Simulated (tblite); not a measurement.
## GeHF$_{3}$: energy and gradient calculation

- system: GeHF$_{3}$, SMILES [H][Ge]([F])([F])[F]
- method: GFN1-xTB, R-SCC (tblite 0.8.0)

The geometry comes from this level: GFN2-xTB.

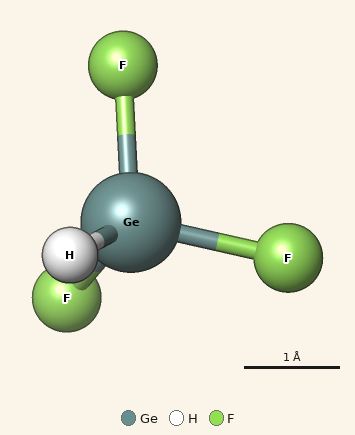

**Figure 1.** The structure (ball-and-stick view, seen at a tilt). Sticks mark near contacts. Bond lengths as drawn: F–Ge 1.70 Å and Ge–H 1.47 Å.

## The input (job.py)
```python
"""GFN1-xTB energy and gradient"""
import json
import numpy as np
from tblite.interface import Calculator

symbols = ["Ge", "H", "F", "F", "F"]
numbers = np.array([32, 1, 9, 9, 9])
positions = np.array([  # bohr
    [0.001739, -0.003156, 0.223838],
    [0.020863, -0.033656, 3.008520],
    [2.928584, 0.021222, -1.097307],
    [-1.481942, 2.548806, -1.038858],
    [-1.469243, -2.533197, -1.096173],
])

calculator = Calculator("GFN1-xTB", numbers, positions, charge=0, uhf=0)
calculator.set("accuracy", 0.1)
result = calculator.singlepoint()

print(f"Total energy: {result.get('energy') * 2625.4996:.8f} kJ/mol")
eps = np.atleast_2d(result.get("orbital-energies")) * 27.211386
occ = np.atleast_2d(result.get("orbital-occupations"))
filled = occ.sum(axis=0) if eps.shape[0] == 1 else occ[0]
homo = np.nonzero(filled > 0.5)[0].max()
print(f"HOMO {eps[0, homo]:.4f} eV")
if homo + 1 < eps.shape[1]:
    print(f"LUMO {eps[0, homo + 1]:.4f} eV, gap {eps[0, homo + 1] - eps[0, homo]:.4f} eV")
mu = result.get("dipole") * 2.541746
print(f"dipole: {np.linalg.norm(mu):.4f} D, components " + " ".join(f"{c:.4f}" for c in mu))
q = result.get("charges")
g = result.get("gradient")
print("atom     charge      dE/dx        dE/dy        dE/dz   (Eh/bohr)")
for i, s in enumerate(symbols):
    print(f"{s:<2}{i + 1:<3} {q[i]:9.4f} {g[i, 0]:12.7f} {g[i, 1]:12.7f} {g[i, 2]:12.7f}")
print(f"gradient norm {np.linalg.norm(g):.6f} Eh/bohr")
out = {k: np.asarray(result.get(k)).tolist() for k in ("energy", "gradient", "charges", "dipole", "orbital-energies", "orbital-occupations")}
out.update(symbols=symbols, positions=(positions * 0.529177210903).tolist())
json.dump(out, open("results.json", "w"))
```

Machine: 1 thread of Intel Xeon @ 2.70GHz, 189 GiB of memory available, shared host.

Launched with:
```bash
python job.py
```

## What the program printed
```
------------------------------------------------------------
  cycle        total energy    energy error   density error
------------------------------------------------------------
      1     -16.73848322702  -1.6761235E+01   6.8401635E-01
      2     -16.58004396296   1.5843926E-01   6.8937333E-01
      3     -17.36681740059  -7.8677344E-01   3.3852896E-01
      4     -17.67499876239  -3.0818136E-01   7.3952428E-02
      5     -17.68966745807  -1.4668696E-02   3.2332952E-02
      6     -17.68625975962   3.4076985E-03   3.5519362E-02
      7     -17.68988364348  -3.6238839E-03   1.3073407E-02
      8     -17.69038806946  -5.0442598E-04   3.9448955E-03
      9     -17.69043081089  -4.2741429E-05   1.6269734E-03
     10     -17.69043919795  -8.3870590E-06   9.1925278E-05
     11     -17.69043922291  -2.4958208E-08   4.7591172E-06
     12     -17.69043922293  -2.4201086E-11   3.1297166E-07
------------------------------------------------------------

 total:                                   0.005 sec
Total energy: -46446.24110363 kJ/mol
HOMO -14.1415 eV
LUMO -6.7999 eV, gap 7.3416 eV
dipole: 3.1262 D, components 0.0219 -0.0388 3.1259
atom     charge      dE/dx        dE/dy        dE/dz   (Eh/bohr)
Ge1      0.7363   -0.0001104    0.0000185   -0.0072156
H 2      0.0510    0.0000521   -0.0000759    0.0083127
F 3     -0.2625    0.0030091    0.0000436   -0.0004085
F 4     -0.2624   -0.0014686    0.0025056   -0.0003192
F 5     -0.2624   -0.0014822   -0.0024919   -0.0003694
gradient norm 0.012145 Eh/bohr
```

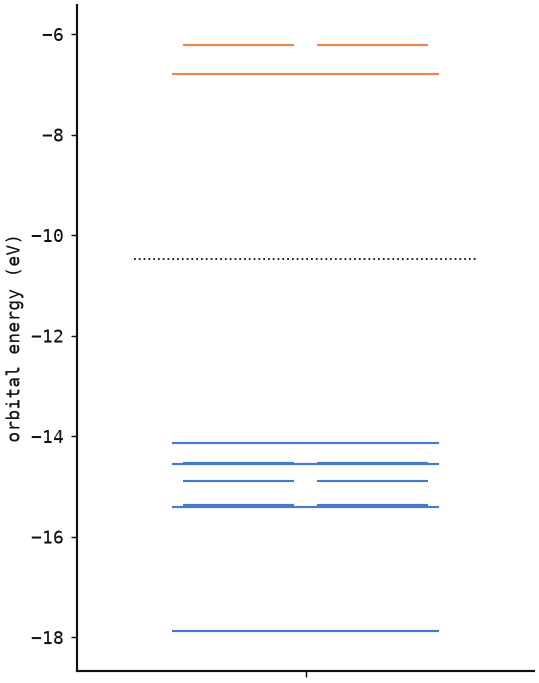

**Figure 2.** Orbital energies near the frontier; the dotted line parts filled from empty levels, and levels within 0.02 eV of each other stand side by side. Highest filled −14.14 eV, lowest empty −6.80 eV, 7.34 eV apart.

## Key numbers

```csv
quantity,value
outcome,converged
total energy,−17.690439 hartree
basis functions,23
largest force,0.427 eV/Å
HOMO,−14.14 eV
LUMO,−6.80 eV
dipole moment,3.13 D
peak memory,0.068 GiB
```

Cost: the tblite run behind this (5 atoms in its input) took 0.23 s of wall time on one thread of Intel Xeon at 2.7 GHz. The machine was shared, so the time is rough.
